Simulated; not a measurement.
# States layer by layer in a monolayer of 1T-PtSe₂

The density of states of a monolayer of 1T-PtSe₂, projected onto the atoms of each layer (PBE, 12 × 12 k-points in the plane). Symbols along the top name the layers, the dashed line is the valence edge. The brightest or darkest 1 % of values share one colour.

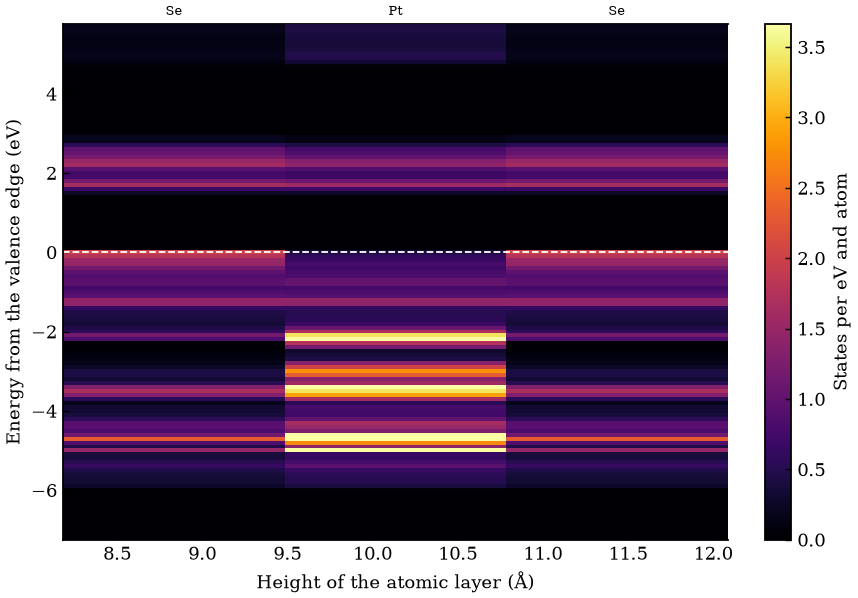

On this mesh of k-points the gap is 1.41 eV, and no layer has states in it. In the top 1 eV of the valence band the Se layers at 8.8 and 11.4 Å have the most states per atom (1.21 per eV), in the lowest 1 eV of the conduction band the Se layers at 8.8 and 11.4 Å (0.96). Spin–orbit coupling is left out.

Unless a measurement is named, the values are calculated.

Measured cost: 24 s on 2 threads of Arm Neoverse V2, shared host (SCF, bands and DOS, PBE, PtSe2, 3 atoms, k-mesh 12×12×1, cutoff 420 eV).
